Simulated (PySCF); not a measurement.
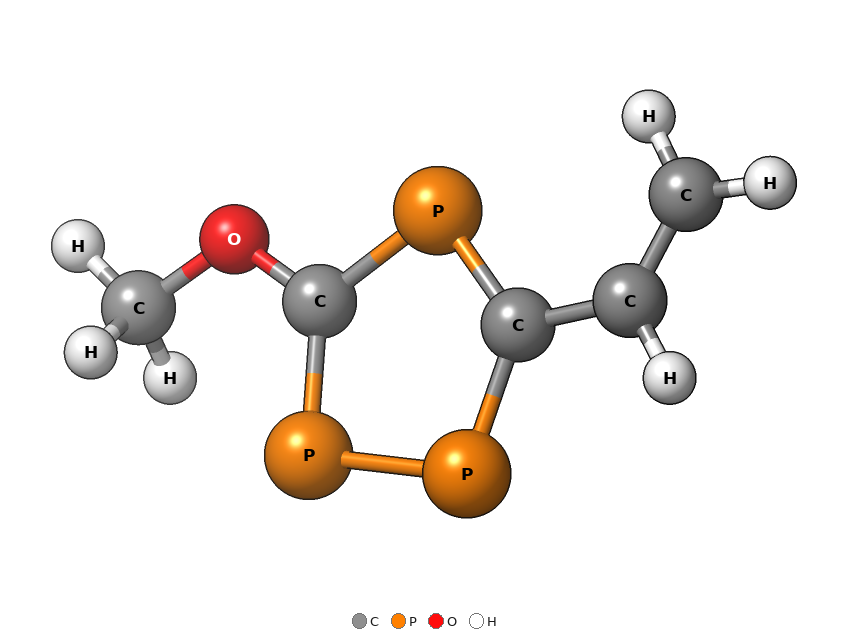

Charge −1, singlet. Computed geometry: GFN2-xTB optimisation. No frequency run is at hand to confirm it as a minimum. Properties computed with B3LYP/def2-SVPD, gas phase (PySCF 2.14.0).

Q: Give the HOMO energy (Kohn–Sham orbital) at this level.

A: −1.23 eV.

Q: Give the mean static polarisability at this level.

A: 164.9 bohr³.

The geometry is semi-empirical. Around P such bond lengths and angles can be off by a tenth of an ångström or more and by several degrees, and values that hang on the shape move with them.

Time and hardware: the TDDFT B3LYP/def2-SVPD run behind this (15 atoms in its input) took 49 s on one thread of Intel Xeon Platinum 8488C, with a peak memory of 1 GiB. The host was shared with other jobs.
